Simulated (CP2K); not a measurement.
**SiH3Br (SiBrH3) at 3 levels**

We compute a comparison of 3 runs (MNDOD, PM6, IPEA1-xTB) of SiH3Br (SiBrH3). 

The results are computed with CP2K 2026.2.

2 further runs of the same task are left out: 2 that didn't finish.

## (1) Starting point

SiH3Br: 5 atoms, total charge 0, spin state singlet. As SMILES, `[H][Si]([H])([H])Br`. Geometry: relaxed at GFN2-xTB.

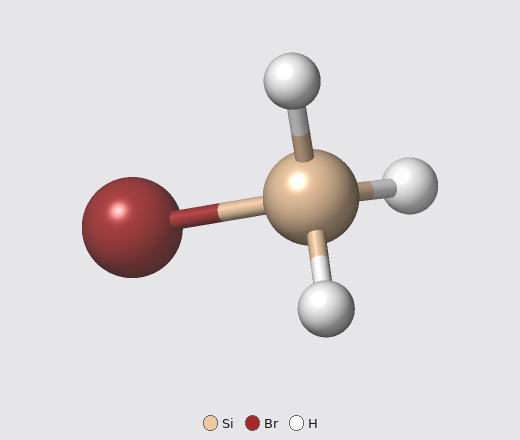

Viewed from a chosen angle; silicon light orange, bromine red, hydrogen white.

## (2) Energy and forces at MNDOD (run 1)

File molecule.inp:

```
&GLOBAL
   PROJECT molecule
   RUN_TYPE ENERGY_FORCE
   PRINT_LEVEL MEDIUM
&END GLOBAL

&FORCE_EVAL
   METHOD QS
   &DFT
      CHARGE 0
      MULTIPLICITY 1
      # Quickstep
      &QS
         METHOD MNDOD
         EPS_DEFAULT 1.0E-10
         &SE
            &COULOMB
               CUTOFF [angstrom] 50
               RC_RANGE [angstrom] 0
            &END COULOMB
            &EXCHANGE
               CUTOFF [angstrom] 50
               RC_RANGE [angstrom] 0
            &END EXCHANGE
         &END SE
      &END QS
      # cluster boundary conditions
      &POISSON
         PERIODIC NONE
         POISSON_SOLVER ANALYTIC
      &END POISSON
      # self-consistent field
      &SCF
         SCF_GUESS ATOMIC
         EPS_SCF 1.0E-07
         MAX_SCF 150
         ADDED_MOS 2
         MAX_DIIS 2
         EPS_DIIS 0.01
         &DIAGONALIZATION
            ALGORITHM STANDARD
         &END DIAGONALIZATION
         &MIXING
            METHOD DIRECT_P_MIXING
            ALPHA 0.4
         &END MIXING
      &END SCF
      &PRINT
         &MOMENTS
            PERIODIC F
            REFERENCE COM
            MAX_MOMENT 1
         &END MOMENTS
         &MO ON
            ENERGIES T
            OCCUPATION_NUMBERS T
            NDIGITS 6
            &EACH
               QS_SCF 0
            &END EACH
            ADD_LAST NUMERIC
         &END MO
         &HIRSHFELD OFF
         &END HIRSHFELD
      &END PRINT
   &END DFT
   &SUBSYS
      # box in angstrom
      &CELL
         ABC [angstrom] 14.1 14.4 14.6
         PERIODIC NONE
      &END CELL
      &COORD
         Si     6.704250     7.198400     6.394610
         Br     6.719080     7.176770     8.604850
         H      8.101980     7.207420     5.995590
         H      5.998020     8.412300     6.019940
         H      6.006270     5.987700     5.995150
      &END COORD
   &END SUBSYS
   # extra output
   &PRINT
      &FORCES ON
      &END FORCES
   &END PRINT
&END FORCE_EVAL
```

Started as:

```console
$ OMP_NUM_THREADS=1 cp2k.psmp -i molecule.inp -o molecule.out
```

What it wrote:

```text
CP2K| version string:                                       CP2K version 2026.2
[...]
 GLOBAL| Method name                                                        CP2K
[...]
 GLOBAL| Run type                                                   ENERGY_FORCE
[...]
                             - Atoms:                                          5
[...]
                             - Spherical basis functions:                     21
[...]
 Number of electrons:                                                         14
[...]
     1 P_Mix/Diag. 0.40E+00    0.0     0.76823734       -11.8510986028 -1.19E+01
[...]
    28 DIIS/Diag.  0.70E-07    0.0     0.00000009       -13.8982060630 -4.97E-14
  *** SCF run converged in    28 steps ***
  Core-core repulsion energy [eV]:                            377.07074391789115
  Core Hamiltonian energy [eV]:                              -584.70052615288569
  Two-electron integral energy [eV]:                         -341.11927572672016
  Electronic energy [eV]:                                    -755.26016401624565
  Total energy [eV]:                                         -378.18942009835456
  Atomic reference energy [eV]:                               377.80922352181665
  Heat of formation [kcal/mol]:                                -8.76754203342659
[...]
 SE_DIPOLE| Moment [Debye]          0.01439247      -0.01571164       1.75145663
 SE_DIPOLE| Derivative [a.u.]       0.00000000       0.00000000       0.00000000
 ENERGY| Total FORCE_EVAL ( QS ) energy [hartree]            -13.898206063019995
[...]
```

Wall time 1.1 s (1 thread of Intel Xeon Platinum 8375C at 2.90GHz (Ice Lake), shared host); peak memory 0.18 GiB.

## (3) Energy and forces at PM6 (run 2)

File run.inp:

```
&GLOBAL
  PROJECT_NAME run
  RUN_TYPE ENERGY_FORCE
  PRINT_LEVEL MEDIUM
&END GLOBAL

&FORCE_EVAL
  METHOD Quickstep
  &DFT
    CHARGE 0
    MULTIPLICITY 1
    &QS
      METHOD PM6
      EPS_DEFAULT 1.0E-10
      &SE
        &COULOMB
          CUTOFF [angstrom] 50
          RC_RANGE [angstrom] 0
        &END COULOMB
        &EXCHANGE
          CUTOFF [angstrom] 50
          RC_RANGE [angstrom] 0
        &END EXCHANGE
      &END SE
    &END QS
    # isolated system
    &POISSON
      PERIODIC NONE
      POISSON_SOLVER ANALYTIC
    &END POISSON
    &SCF
      SCF_GUESS ATOMIC
      EPS_SCF 1.0E-07
      MAX_SCF 150
      ADDED_MOS 2
      &DIAGONALIZATION
        ALGORITHM STANDARD
      &END DIAGONALIZATION
      &MIXING
        METHOD DIRECT_P_MIXING
        ALPHA 0.4
      &END MIXING
    &END SCF
    &PRINT
      &MOMENTS
        PERIODIC F
        REFERENCE COM
        MAX_MOMENT 1
      &END MOMENTS
      &MO ON
        ENERGIES T
        OCCUPATION_NUMBERS T
        NDIGITS 6
        &EACH
          QS_SCF 0
        &END EACH
        ADD_LAST NUMERIC
      &END MO
      &HIRSHFELD OFF
      &END HIRSHFELD
    &END PRINT
  &END DFT
  &SUBSYS
    # box in angstrom
    &CELL
      ABC [angstrom] 12.1 12.4 12.6
      PERIODIC NONE
    &END CELL
    &COORD
      Si    -0.001670     0.001880    -0.207420
      Br     0.013160    -0.019750     2.002820
      H      1.396060     0.010900    -0.606440
      H     -0.707900     1.215780    -0.582090
      H     -0.699650    -1.208820    -0.606880
    &END COORD
    &TOPOLOGY
      &CENTER_COORDINATES
      &END CENTER_COORDINATES
    &END TOPOLOGY
  &END SUBSYS
  # extra output
  &PRINT
    &FORCES ON
    &END FORCES
  &END PRINT
&END FORCE_EVAL
```

Started as:

```console
$ OMP_NUM_THREADS=1 cp2k.psmp run.inp > run.out
```

What it wrote:

```text
CP2K| version string:                                       CP2K version 2026.2
[...]
 GLOBAL| Method name                                                        CP2K
[...]
 GLOBAL| Run type                                                   ENERGY_FORCE
[...]
                             - Atoms:                                          5
[...]
                             - Spherical basis functions:                     21
[...]
 Number of electrons:                                                         14
[...]
     1 P_Mix/Diag. 0.40E+00    0.0     0.77641150       -10.4874778635 -1.05E+01
[...]
    18 DIIS/Diag.  0.21E-07    0.0     0.00000006       -12.5857865926 -6.22E-14
  *** SCF run converged in    18 steps ***
  Core-core repulsion energy [eV]:                            320.79698009460799
  Core Hamiltonian energy [eV]:                              -513.53243822842035
  Two-electron integral energy [eV]:                         -299.48242394712412
  Electronic energy [eV]:                                    -663.27365020198238
  Total energy [eV]:                                         -342.47667010737439
  Atomic reference energy [eV]:                               341.76790858181670
  Heat of formation [kcal/mol]:                               -16.34443035649999
[...]
 SE_DIPOLE| Moment [Debye]          0.01437158      -0.01785061       1.91112521
 SE_DIPOLE| Derivative [a.u.]       0.00000000       0.00000000       0.00000000
 ENERGY| Total FORCE_EVAL ( QS ) energy [hartree]            -12.585786592579275
[...]
```

Wall time 1.1 s (1 thread of Intel Xeon Platinum 8375C at 2.90GHz (Ice Lake), shared host); peak memory 0.18 GiB.

## (4) A single-point energy at IPEA1-xTB (run 3)

File run.inp:

```
&GLOBAL
 PROJECT run
 RUN_TYPE ENERGY
 PRINT_LEVEL MEDIUM
&END GLOBAL

&FORCE_EVAL
 METHOD Quickstep
 &DFT
  CHARGE 0
  MULTIPLICITY 1
  &QS
   METHOD XTB
   EPS_DEFAULT 1.0E-10
   &XTB
    GFN_TYPE TBLITE
    &TBLITE
     METHOD IPEA1
    &END TBLITE
    CHECK_ATOMIC_CHARGES F
   &END XTB
  &END QS
  ! cluster boundary conditions
  &POISSON
   PERIODIC NONE
   POISSON_SOLVER ANALYTIC
  &END POISSON
  ! self-consistent field
  &SCF
   SCF_GUESS ATOMIC
   EPS_SCF 1.0E-07
   MAX_SCF 150
   ADDED_MOS 2
   &DIAGONALIZATION
    ALGORITHM STANDARD
   &END DIAGONALIZATION
   &MIXING
    METHOD DIRECT_P_MIXING
    ALPHA 0.4
   &END MIXING
   &SMEAR ON
    METHOD FERMI_DIRAC
    ELECTRONIC_TEMPERATURE [K] 300
   &END SMEAR
  &END SCF
  ! extra output
  &PRINT
   &MOMENTS
    PERIODIC F
    REFERENCE COM
    MAX_MOMENT 1
   &END MOMENTS
   &MO ON
    ENERGIES T
    OCCUPATION_NUMBERS T
    NDIGITS 6
    &EACH
     QS_SCF 0
    &END EACH
    ADD_LAST NUMERIC
   &END MO
   &HIRSHFELD OFF
   &END HIRSHFELD
  &END PRINT
 &END DFT
 ! structure
 &SUBSYS
  &CELL
   ABC [angstrom] 10.1 10.4 10.6
   PERIODIC NONE
  &END CELL
  &COORD
   SCALED T
   Si   0.46576733   0.49984615   0.41458585
   Br   0.46723564   0.49776635   0.62309906
   H    0.60415644   0.50071346   0.37694245
   H    0.39584356   0.61656731   0.37923962
   H    0.39666040   0.38343269   0.37690094
  &END COORD
 &END SUBSYS
&END FORCE_EVAL
```

Started as:

```console
$ OMP_NUM_THREADS=1 cp2k.psmp -i run.inp -o run.out
```

What it wrote:

```text
CP2K| version string:                                       CP2K version 2026.2
[...]
 GLOBAL| Method name                                                        CP2K
[...]
 GLOBAL| Run type                                                         ENERGY
[...]
                             - Atoms:                                          5
[...]
                             - Spherical basis functions:                     24
[...]
 Number of electrons:                                                         14
[...]
  *** SCF run converged in    12 steps ***
[...]
  Fermi energy:                                                -0.25311760160047
[...]
 TB_DIPOLE| Moment [Debye]         -0.00118795       0.00023718      -0.06529675
 TB_DIPOLE| Derivative [a.u.]       0.00000000       0.00000000       0.00000000
[...]
 ENERGY| Total FORCE_EVAL ( QS ) energy [hartree]             -7.555583424552102
[...]
```

Run time: 1.1 s. Hardware: 1 thread of Intel Xeon Platinum 8375C at 2.90GHz (Ice Lake), shared host; peak memory 0.19 GiB.

## (5) The series

| run | level | cell | vacuum round the molecule | energy (Eh) | dipole moment (D) | HOMO energy (eV) | LUMO energy (eV) | wall time |
| --- | --- | --- | --- | --- | --- | --- | --- | --- |
| 1 | MNDOD | (14.1, 14.4, 14.6) | 6 | -13.898206 | 1.75 | -11.33 | 0.19 | 1.1 s |
| 2 | PM6 | (12.1, 12.4, 12.6) | 5 | -12.585787 | 1.91 | -10.53 | -0.81 | 1.1 s |
| 3 | IPEA1-xTB | (10.1, 10.4, 10.6) | 4 | -7.555583 | 0.07 | -12.63 | -5.97 | 1.1 s |

## (6) What came out

```
                                        quantity        value
                             run 3: total energy  -7.55558 Eh
run 3: dipole moment (from atomic charges alone)       0.07 D
                              run 3: HOMO energy    -12.63 eV
                              run 3: LUMO energy     -5.97 eV
                            run 3: HOMO–LUMO gap      6.65 eV
```

The dipole moment (its size) runs from 0.07 D (IPEA1-xTB) to 1.91 D (PM6). Some of these are taken from atomic charges alone. The HOMO–LUMO gap runs from 6.65 eV (IPEA1-xTB) to 11.52 eV (MNDOD). Force-field and semi-empirical energies have zeros of their own, so their totals don't compare. All runs together took 3.3 s, the longest 1.1 s.
